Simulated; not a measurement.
**Simulated STM of Ag(100)-p(2x2)-O, top site**

Aim: Tersoff-Hamann images and vacuum spectra of Ag(100)-p(2x2)-O, top site.

Method: plane-wave DFT, PBE, built-in PAW, in the first sound run; inputs show where later runs differ.

### 1. The structure

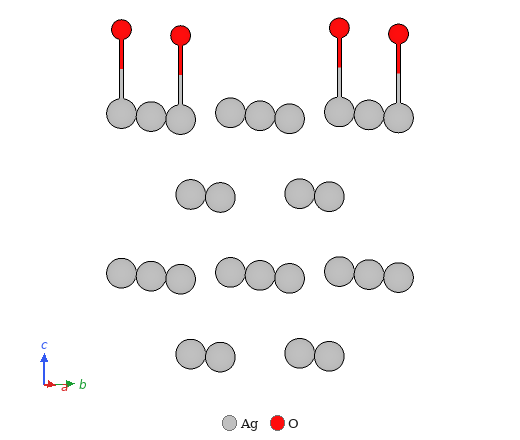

The cell as given, from the side, with the c axis up (silver light grey, oxygen red). Some periodic images of atoms are drawn too.

The cell holds 17 atoms: 16 Ag and 1 O. Cell: a = 5.784 Å, b = 5.784 Å, c = 25.287 Å, α = 90.0°, β = 90.0°, γ = 90.0°. Vacuum lies along c.

### 2. Relaxing the slab

The structure is relaxed first, because levels and dipoles at a surface follow the positions of the outer atoms.

Contents of input.yaml:

```yaml
crystal:
  lattice:
    - [5.7841334701, 0.0, 0.0]
    - [0.0, 5.7841334701, 0.0]
    - [0.0, 0.0, 25.2867862347]
  atoms:
    - { symbol: Ag, position: [0.25, 0.25, 0.3361439418] }
    - { symbol: Ag, position: [0.25, 0.75, 0.3361439418] }
    - { symbol: Ag, position: [0.75, 0.25, 0.3361439418] }
    - { symbol: Ag, position: [0.75, 0.75, 0.3361439418] }
    - { symbol: Ag, position: [0.0, 0.0, 0.4170162195] }
    - { symbol: Ag, position: [0.0, 0.5, 0.4170162195] }
    - { symbol: Ag, position: [0.5, 0.0, 0.4170162195] }
    - { symbol: Ag, position: [0.5, 0.5, 0.4170162195] }
    - { symbol: Ag, position: [0.25, 0.25, 0.4978884973] }
    - { symbol: Ag, position: [0.25, 0.75, 0.4978884973] }
    - { symbol: Ag, position: [0.75, 0.25, 0.4978884973] }
    - { symbol: Ag, position: [0.75, 0.75, 0.4978884973] }
    - { symbol: Ag, position: [0.0, 0.0, 0.5787607751] }
    - { symbol: Ag, position: [0.0, 0.5, 0.5787607751] }
    - { symbol: Ag, position: [0.5, 0.0, 0.5787607751] }
    - { symbol: Ag, position: [0.5, 0.5, 0.5787607751] }
    - { symbol: O, position: [0.0, 0.0, 0.6638560582] }
kpoints:
  mp_grid: { grid: [5, 5, 1] }
hamiltonian:
  xc: pbe
scf:
  occupations: { method: fermi_dirac, width: 0.1 }
  convergence: { dr2_threshold: 1.0e-08 }
efield:
  axis: 3
  dipole_correction: true
  ramp_position: 0.97
  ramp_width: 0.06
relax:
  f_tol: 0.015
  max_steps: 90
  constraints: [{ sites: [0, 1, 2, 3, 4, 5, 6, 7] }]
output:
  write_potential: true
  write_density: true
  volumetric_format: npy
```

Launch:

```console
dft run input.yaml --threads 8 --pin off --max-ram 12288MiB --backend cpu --events-out ev --progress --plain --runs-dir out
```

Numbers of over 12 decimals in the logs are rounded to 6 here.

What it wrote:

```text
Engine: dft, aarch64-unknown-linux-gnu
Pseudopotentials: kind: paw
Pseudopotential: Ag, paw, valence charge 19, recommended cutoff 420 eV (normal), Ag.paw
Pseudopotential: O, paw, valence charge 6, recommended cutoff 420 eV (normal), O.paw
Functional definition: PBE
  parameter kappa = 0.804
  parameter beta = 0.066725
  exchange = pbe_x(kappa = kappa, mu = beta*pi^2/3)
  correlation = pbe_c(beta = beta)
Crystal: 17 atoms, lattice volume = 846.000 Å³
Basis set: ecut = 420 eV, 16625 PW (Γ), exchange–correlation on 80×80×360 points (8 copies of the dense FFT grid, shifted against one another)
Bands: 186, of which v1, the nominal top of the filled ones, is band 155 counted from 1 (154 counted from 0)
Symmetry: 8 space group operations
Space group: P4mm (ITA 99), of the structure as read, at distance tolerance 9.5e-5 Å
k-points: 6 of 25
Non-local potential: Ag, projectors of the file, l = 0: 3, l = 1: 2, l = 2: 2, l = 3: 1
Non-local potential: O, projectors of the file, l = 0: 2, l = 1: 2, l = 2: 1
PAW form: soft (Blöchl's): semilocal exchange-correlation on the pseudo side does not see the compensation charge
PAW one-centre angular grid: Ag, 590 points (default); XC on 64 Gauss nodes
PAW one-centre angular grid: O, 110 points (default); XC on 64 Gauss nodes
Initial density: superposition of atomic densities (neutral atoms: chi_scale 0, normalization atom), corrected by the library's trained network
Initial wavefunctions: pseudopotential atomic-orbital guess
Functional: x = pbe(κ = 0.804, μ = 0.219515), c = pbe(β = 0.066725)
SCF iter   1: F=—  HF=-122008.896228 eV  |F-HF|=—  |Δ(HF+E_count)|=         —  Δρ=1.89e-3  dr2=6.25e-2  ethr=1.77e-3  p=-0.496 e·Å  D=-1.06e-1 V/Å  ΔV_dip=2.68 eV  dr2_dipole=1.24e-2  V_vac-E_F(+/−)=6.83/4.15 eV  ⟨swp⟩=8.3  Hψ=4715  notcnv=0  defer=59
efield: sawtooth ramp at fractional position 0.9700 (set: `efield.ramp_position`, or a place that a band, a saddle search or an elastic batch's reference lends), width 0.0600; the density the first Hamiltonian is built on has a dipole p = -0.496 e·Å; the dipole correction subtracts the counter field D = -1.06e-1 V/Å, which shifts the + side's vacuum level by +2.68 eV against the − side's; the planar-averaged density in the ramp window peaks in size at 4.8e-6 e/Å³
preconditioner: auto → LDOS  [metal: Δε(μ)=0.020 eV  Ē_g=9.087 eV  σ=0.100 eV  W_gap=0.05  n_scr=166 (ndim 8)  ℏωp=17.2 eV  f_vac=0.614  D(μ)=7.27/eV (n_scr^D=30)  β→1.0]
SCF iter   2: F=—  HF=-122008.925455 eV  |F-HF|=—  |Δ(HF+E_count)|=   2.92e-2  Δρ=1.51e-3  dr2=1.84e-2  ethr=2.02e-5  p=-0.498 e·Å  D=-1.07e-1 V/Å  ΔV_dip=2.70 eV  dr2_dipole=2.11e-3  V_vac-E_F(+/−)=6.94/4.25 eV  ⟨swp⟩=2.7  Hψ=2358  notcnv=0  defer=90
SCF iter   3: F=—  HF=-122008.922187 eV  |F-HF|=—  |Δ(HF+E_count)|=   3.27e-3  Δρ=6.44e-4  dr2=3.31e-3  ethr=5.95e-6  p=-0.502 e·Å  D=-1.07e-1 V/Å  ΔV_dip=2.72 eV  dr2_dipole=1.09e-4  V_vac-E_F(+/−)=6.95/4.23 eV  ⟨swp⟩=2.7  Hψ=2074  notcnv=0  defer=90
SCF iter   4: F=—  HF=-122008.921522 eV  |F-HF|=—  |Δ(HF+E_count)|=   6.65e-4  Δρ=1.25e-4  dr2=2.03e-4  ethr=1.07e-6  p=-0.504 e·Å  D=-1.08e-1 V/Å  ΔV_dip=2.72 eV  dr2_dipole=2.44e-5  V_vac-E_F(+/−)=6.95/4.23 eV  ⟨swp⟩=3.3  Hψ=2118  notcnv=0  defer=90
SCF iter   5: F=—  HF=-122008.921584 eV  |F-HF|=—  |Δ(HF+E_count)|=   6.21e-5  Δρ=5.34e-5  dr2=2.78e-5  ethr=6.56e-8  p=-0.505 e·Å  D=-1.08e-1 V/Å  ΔV_dip=2.73 eV  dr2_dipole=3.73e-9  V_vac-E_F(+/−)=6.96/4.23 eV  ⟨swp⟩=2.0  Hψ=1576  notcnv=0  defer=90
SCF iter   6: F=—  HF=-122008.921471 eV  |F-HF|=—  |Δ(HF+E_count)|=   1.13e-4  Δρ=1.97e-5  dr2=4.04e-6  ethr=8.96e-9  p=-0.505 e·Å  D=-1.08e-1 V/Å  ΔV_dip=2.73 eV  dr2_dipole=8.70e-12  V_vac-E_F(+/−)=6.97/4.23 eV  ⟨swp⟩=2.0  Hψ=1579  notcnv=0  defer=90
SCF iter   7: F=—  HF=-122008.920997 eV  |F-HF|=—  |Δ(HF+E_count)|=   4.74e-4  Δρ=7.36e-6  dr2=5.05e-7  ethr=1.30e-9  p=-0.506 e·Å  D=-1.08e-1 V/Å  ΔV_dip=2.74 eV  dr2_dipole=2.97e-8  V_vac-E_F(+/−)=6.97/4.23 eV  ⟨swp⟩=2.2  Hψ=1650  notcnv=0  defer=86
SCF iter   8: F=—  HF=-122008.920998 eV  |F-HF|=—  |Δ(HF+E_count)|=   9.71e-7  Δρ=3.31e-6  dr2=1.07e-7  ethr=1.63e-10  p=-0.506 e·Å  D=-1.08e-1 V/Å  ΔV_dip=2.74 eV  dr2_dipole=8.61e-9  V_vac-E_F(+/−)=6.97/4.23 eV  ⟨swp⟩=3.2  Hψ=2210  notcnv=0  defer=86
SCF iter   9: F=-122008.920999 eV  HF=-122008.920998 eV  |F-HF|=3.42e-8  |Δ(HF+E_count)|=   1.70e-7  Δρ=7.93e-7  dr2=6.56e-9  ethr=3.23e-12  p=-0.506 e·Å  D=-1.08e-1 V/Å  ΔV_dip=2.74 eV  dr2_dipole=6.07e-10  V_vac-E_F(+/−)=6.97/4.23 eV  ⟨swp⟩=6.8  Hψ=7404  notcnv=0
SCF 1 converged in 9 iterations: F = -122008.920999 eV  dr2 = 6.56e-9
  greatest PAW one-centre occupation: 1.000 electrons in one spin orbital (limit 2), on the Ag atom at site 12 (counted from 0), in its partial waves of l = 0
relax step   1: F+E_penalty+E_count = -122008.92099851 eV  Δ(F+E_penalty+E_count) = +0.000e0 eV  max|allowed force component| = 2.082e0 eV/Å  Δτ_max = 0.0000 Å  (9 SCF iters, accepted)
Initial density: handed on by an earlier stage of this run
Initial wavefunctions: those handed on with the density
iter 1 solved again at ethr=2.80e-4 eV; its pass at ethr=3.10e-3 eV (dr2=8.70e-1 eV) is discarded
SCF iter   1: F=—  HF=-122009.370026 eV  |F-HF|=—  |Δ(HF+E_count)|=         —  Δρ=9.72e-3  dr2=8.12e-1  ethr=2.80e-4  p=-0.506 e·Å  D=-1.08e-1 V/Å  ΔV_dip=2.74 eV  dr2_dipole=3.27e-2  V_vac-E_F(+/−)=7.00/4.26 eV  ⟨swp⟩=1.5  Hψ=3879  notcnv=0  defer=96
efield: sawtooth ramp at fractional position 0.9700 (set: `efield.ramp_position`, or a place that a band, a saddle search or an elastic batch's reference lends), width 0.0600; the density the first Hamiltonian is built on has a dipole p = -0.506 e·Å; the dipole correction subtracts the counter field D = -1.08e-1 V/Å, which shifts the + side's vacuum level by +2.74 eV against the − side's; the planar-averaged density in the ramp window peaks in size at 1.3e-6 e/Å³
preconditioner: auto → LDOS  [metal: Δε(μ)=0.059 eV  Ē_g=9.074 eV  σ=0.100 eV  W_gap=0.14  n_scr=166 (ndim 8)  ℏωp=17.2 eV  f_vac=0.610  D(μ)=5.91/eV (n_scr^D=20)  β→1.0]
SCF iter   2: F=—  HF=-122009.300263 eV  |F-HF|=—  |Δ(HF+E_count)|=   6.98e-2  Δρ=3.90e-3  dr2=1.87e-1  ethr=2.62e-4  p=-0.397 e·Å  D=-8.49e-2 V/Å  ΔV_dip=2.15 eV  dr2_dipole=1.67e-2  V_vac-E_F(+/−)=6.35/4.21 eV  ⟨swp⟩=2.7  Hψ=1653  notcnv=0  defer=96
SCF iter   3: F=—  HF=-122009.272453 eV  |F-HF|=—  |Δ(HF+E_count)|=   2.78e-2  Δρ=1.92e-3  dr2=3.71e-2  ethr=6.04e-5  p=-0.432 e·Å  D=-9.23e-2 V/Å  ΔV_dip=2.33 eV  dr2_dipole=1.60e-5  V_vac-E_F(+/−)=6.56/4.22 eV  ⟨swp⟩=2.0  Hψ=1789  notcnv=0  defer=96
[...]
efield: sawtooth ramp at fractional position 0.9700 (set: `efield.ramp_position`, or a place that a band, a saddle search or an elastic batch's reference lends), width 0.0600; the density the first Hamiltonian is built on has a dipole p = -0.401 e·Å; the dipole correction subtracts the counter field D = -8.57e-2 V/Å, which shifts the + side's vacuum level by +2.17 eV against the − side's; the planar-averaged density in the ramp window peaks in size at 1.3e-6 e/Å³
preconditioner: auto → LDOS  [metal: Δε(μ)=0.051 eV  Ē_g=9.034 eV  σ=0.100 eV  W_gap=0.13  n_scr=166 (ndim 8)  ℏωp=17.2 eV  f_vac=0.612  D(μ)=6.20/eV (n_scr^D=20)  β→1.0]
SCF iter   2: F=—  HF=-122009.280439 eV  |F-HF|=—  |Δ(HF+E_count)|=   1.36e-3  Δρ=3.60e-4  dr2=1.28e-3  ethr=4.36e-6  p=-0.406 e·Å  D=-8.69e-2 V/Å  ΔV_dip=2.20 eV  dr2_dipole=1.33e-4  V_vac-E_F(+/−)=6.42/4.22 eV  ⟨swp⟩=2.2  Hψ=1906  notcnv=0  defer=98
SCF iter   3: F=—  HF=-122009.280460 eV  |F-HF|=—  |Δ(HF+E_count)|=   2.12e-5  Δρ=1.24e-4  dr2=1.72e-4  ethr=4.12e-7  p=-0.407 e·Å  D=-8.70e-2 V/Å  ΔV_dip=2.20 eV  dr2_dipole=8.48e-7  V_vac-E_F(+/−)=6.42/4.22 eV  ⟨swp⟩=2.8  Hψ=2120  notcnv=0  defer=98
SCF iter   4: F=—  HF=-122009.280456 eV  |F-HF|=—  |Δ(HF+E_count)|=   4.91e-6  Δρ=4.34e-5  dr2=1.85e-5  ethr=5.56e-8  p=-0.407 e·Å  D=-8.71e-2 V/Å  ΔV_dip=2.20 eV  dr2_dipole=1.38e-7  V_vac-E_F(+/−)=6.42/4.22 eV  ⟨swp⟩=2.8  Hψ=2201  notcnv=0  defer=98
SCF iter   5: F=—  HF=-122009.280204 eV  |F-HF|=—  |Δ(HF+E_count)|=   2.51e-4  Δρ=1.94e-5  dr2=4.48e-6  ethr=5.97e-9  p=-0.408 e·Å  D=-8.72e-2 V/Å  ΔV_dip=2.21 eV  dr2_dipole=3.26e-8  V_vac-E_F(+/−)=6.43/4.22 eV  ⟨swp⟩=2.8  Hψ=1666  notcnv=0  defer=98
SCF iter   6: F=—  HF=-122009.280206 eV  |F-HF|=—  |Δ(HF+E_count)|=   1.84e-6  Δρ=6.05e-6  dr2=4.72e-7  ethr=1.45e-9  p=-0.408 e·Å  D=-8.73e-2 V/Å  ΔV_dip=2.21 eV  dr2_dipole=5.98e-8  V_vac-E_F(+/−)=6.43/4.22 eV  ⟨swp⟩=2.0  Hψ=1605  notcnv=0  defer=98
SCF iter   7: F=—  HF=-122009.280206 eV  |F-HF|=—  |Δ(HF+E_count)|=   2.73e-7  Δρ=2.57e-6  dr2=8.40e-8  ethr=1.52e-10  p=-0.408 e·Å  D=-8.73e-2 V/Å  ΔV_dip=2.21 eV  dr2_dipole=1.92e-8  V_vac-E_F(+/−)=6.43/4.22 eV  ⟨swp⟩=2.0  Hψ=1566  notcnv=0  defer=98
SCF iter   8: F=—  HF=-122009.280206 eV  |F-HF|=—  |Δ(HF+E_count)|=   9.46e-8  Δρ=1.08e-6  dr2=1.21e-8  ethr=2.71e-11  p=-0.408 e·Å  D=-8.73e-2 V/Å  ΔV_dip=2.21 eV  dr2_dipole=2.31e-10  V_vac-E_F(+/−)=6.43/4.22 eV  ⟨swp⟩=2.0  Hψ=1562  notcnv=0  defer=98
SCF iter   9: F=-122009.280206 eV  HF=-122009.280206 eV  |F-HF|=3.93e-8  |Δ(HF+E_count)|=   7.77e-9  Δρ=2.63e-7  dr2=5.68e-10  ethr=3.23e-12  p=-0.408 e·Å  D=-8.73e-2 V/Å  ΔV_dip=2.21 eV  dr2_dipole=1.59e-12  V_vac-E_F(+/−)=6.43/4.22 eV  ⟨swp⟩=8.3  Hψ=6511  notcnv=0
SCF 4 converged in 9 iterations: F = -122009.280206 eV  dr2 = 5.68e-10
relax step   4: F+E_penalty+E_count = -122009.28020635 eV  Δ(F+E_penalty+E_count) = -1.414e-3 eV  max|allowed force component| = 8.117e-3 eV/Å  Δτ_max = 0.0265 Å  (9 SCF iters, accepted)
NSCF: frozen V_eff on 6 k-points
the band table was solved once a step of the walk had ended and its energy, with any forces and stress, was formed, with the checks that follow a solve (5561 applications of the Hamiltonian). They found nothing against the state; the energy, forces and stress were not computed again (output.eigenvalues in the input reference)
WARN: The output density's exchange-correlation potential varies sharply where the density is thin. Do not read a vacuum level from v_tot or v_xc, or from such a field of the output density. On a cell that repeats whose density bears no net charge and no dipole along the vacuum's axis use v_es (v_loc + v_h of the components); under efield.dipole_correction with no amplitude use v_es + v_field, which holds any externa [...]
SCF converged after 9 iterations
Free energy (F): -122009.280206 eV
Harris-Foulkes:  -122009.280206 eV  (|F-HF|=3.93e-8)
Internal energy: -122009.076713 eV  (E = F + TS)
E sigma→0 (E₀):  -122009.178460 eV
Entropy (-TS):   -0.203493 eV (-11.970 meV/atom)
Fermi energy:    2.069731 eV
Dipole field:    D = -0.087263 V/Å  (p = -0.407982 e·Å, saw-weighted, corrected)
Work function:   Φ+ = 6.4270 eV   Φ− = 4.2204 eV
Levels:          The Fermi level and band energies are counted from a zero that moves with the ramp; work functions are not
--- Per-component energies (eV) ---
  E_band       = -8353.464276
  E_kinetic    = 8601.823119
  E_local      = -524243.228551  (includes V_loc(G=0)·N_el)
  E_nonlocal   = 1334.055118
  E_hartree    = 258222.355146
  E_xc         = -3021.568517
  E_vxc        = -3838.144778  (∫ρ·V_xc dr)
  E_paw        = -62594.265650  (= ΣΔE_a)
  E_vpaw       = -6627.485750  (= ΣTr[D̂ρ^β])
  E_aug_tail   = 0.007431  (compensation charges beyond the density's cutoff)
  E_efield     = 0.017801  (sawtooth field / dipole correction)
  E_vefield    = -25.195444  (∫n·V_field dr)
  E_ewald      = 199691.727390
  E_smearing   = -0.203493  (= −TS)
  E_closure    = 0.000000  (closes the sum)
  Σ components = -122009.280206   (vs F -122009.280206, Δ=0.00e0)
--- Forces (eV/Å), atoms counted from 1 ---
  atom   1  Ag     0.01889141     0.01889141    -0.08250024
  atom   2  Ag     0.01889141    -0.01889141    -0.08250024
  atom   3  Ag    -0.01889141     0.01889141    -0.08250024
  atom   4  Ag    -0.01889141    -0.01889141    -0.08250024
  atom   5  Ag     0.00000000     0.00000000     0.13204845
  atom   6  Ag     0.00000000     0.00000000     0.07244619
  atom   7  Ag    -0.00000000     0.00000000     0.07244619
  atom   8  Ag    -0.00000000     0.00000000     0.05004770
  atom   9  Ag    -0.00368378    -0.00368378     0.00265905
  atom  10  Ag    -0.00368378     0.00368378     0.00265905
  atom  11  Ag     0.00368378    -0.00368378     0.00265905
  atom  12  Ag     0.00368378     0.00368378     0.00265905
  atom  13  Ag     0.00000000     0.00000000     0.00094973
  atom  14  Ag     0.00000000     0.00000000     0.00144554
  atom  15  Ag     0.00000000     0.00000000     0.00144554
  atom  16  Ag    -0.00000000     0.00000000    -0.00811675
  atom  17  O      0.00000000     0.00000000    -0.00335437
  max |Σ_I F_I| component: 6.56e-6 eV/Å
--- Band table (eV; the first three rows and the last of 6) ---
  k-point 0: bands = [... 151 lower, 1.6861, 1.6861, 1.7051, 1.7969, 2.2319, 2.2461, 2.4749, 2.9193, ... 27 higher]
  k-point 1: bands = [... 151 lower, 1.4600, 1.6372, 1.9595, 1.9786, 2.5641, 2.6154, 2.9500, 3.1471, ... 27 higher]
  k-point 2: bands = [... 151 lower, 1.3861, 1.7439, 2.1963, 2.5434, 2.5647, 3.2918, 3.3070, 3.3455, ... 27 higher]
  k-point 5: bands = [... 151 lower, 0.3543, 1.0352, 1.1685, 1.6467, 1.8084, 2.0444, 2.6576, 2.8845, ... 27 higher]
--- Relaxed structure (4 steps of the walk, 4 accepted, 0 SCFs on fresh bases) ---
  F+E_penalty+E_count = -122009.28020635 eV   max|allowed force component| = 8.117e-3 eV/Å
  atoms:
    - { symbol: Ag, position: [0.25, 0.25, 0.3361439418] }
    - { symbol: Ag, position: [0.25, 0.75, 0.3361439418] }
    - { symbol: Ag, position: [0.75, 0.25, 0.3361439418] }
    - { symbol: Ag, position: [0.75, 0.75, 0.3361439418] }
    - { symbol: Ag, position: [0.0, 0.0, 0.417016] }
    - { symbol: Ag, position: [0.0, 0.5, 0.417016] }
    - { symbol: Ag, position: [0.5, 0.0, 0.417016] }
    - { symbol: Ag, position: [0.5, 0.5, 0.417016] }
    - { symbol: Ag, position: [0.250884, 0.250884, 0.500649] }
    - { symbol: Ag, position: [0.250884, 0.749116, 0.500649] }
    - { symbol: Ag, position: [0.749116, 0.250884, 0.500649] }
    - { symbol: Ag, position: [0.749116, 0.749116, 0.500649] }
    - { symbol: Ag, position: [0, 0.0, 0.579151] }
    - { symbol: Ag, position: [0, 0.5, 0.586349] }
    - { symbol: Ag, position: [0.5, 0.0, 0.586349] }
    - { symbol: Ag, position: [0.5, 0.5, 0.581929] }
    - { symbol: O, position: [0, 0.0, 0.655732] }
```

It took 1.7 min on 8 threads of Arm Neoverse N1, shared host; peak memory 4.3 GiB; 14 min of CPU time.

Relaxation path:

```csv
step,energy less that of the first step (eV),largest force component (eV/Å)
1,0.0000,2.0822
2,-0.3441,0.5823
3,-0.3578,0.1718
4,-0.3592,0.0081
```

The run keeps the 8 symmetry operations that it works with, so distortions that break them were not tested.

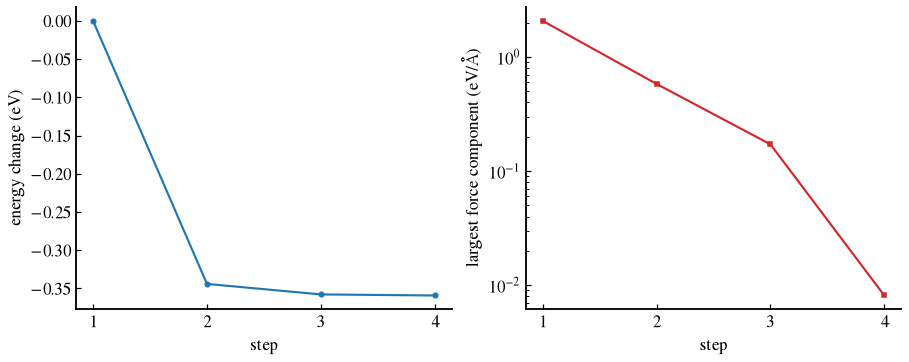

Energy and largest force along the relaxation.

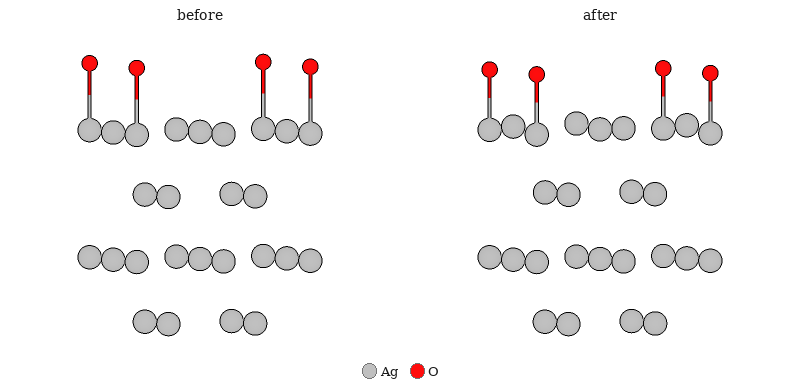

Before and after, at one scale.

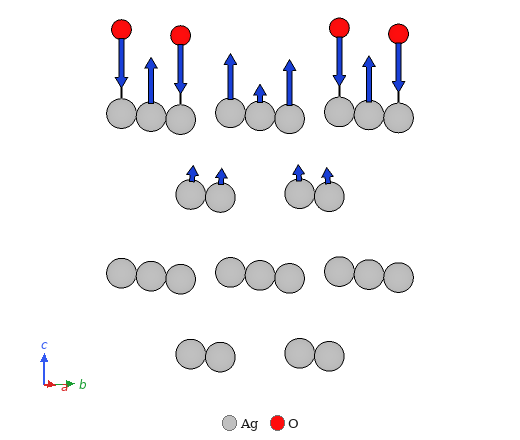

Displacements in the relaxation, exaggerated; the longest in the cell stands for 0.21 Å. Some periodic images of atoms are drawn too.

The atoms that moved most (Å):

```
atom      dx      dy      dz  length
 O17   0.000   0.000  -0.205   0.205
Ag14   0.000   0.000   0.192   0.192
Ag15   0.000   0.000   0.192   0.192
Ag16   0.000   0.000   0.080   0.080
Ag11  -0.005   0.005   0.070   0.070
Ag10   0.005  -0.005   0.070   0.070
Ag12  -0.005  -0.005   0.070   0.070
 Ag9   0.005   0.005   0.070   0.070
```

This step gave:

```
energy at zero smearing        : -122009.1785 eV
work function, upper face      : 6.427 eV
work function, lower face      : 4.220 eV
dipole along the normal        : -0.4080 e·Å
step between the vacuum levels : 2.207 eV
```

The relaxation took 4 steps and lowered the energy by 0.36 eV; the largest force on the free atoms ends at 0.0081 eV/Å.

The work function of the upper face is 6.43 eV.

(Continued in part 2 of 3.)

[Logs are printed without paths, hosts, clocks, repeated set-up lines and the standing remarks that a program may print on its own settings, such as how far it seeks lower states.]

[Hosts, paths, dates, database ids (printed as entryN), source tags and the programs' standing remarks are cut or masked in the printed files.]
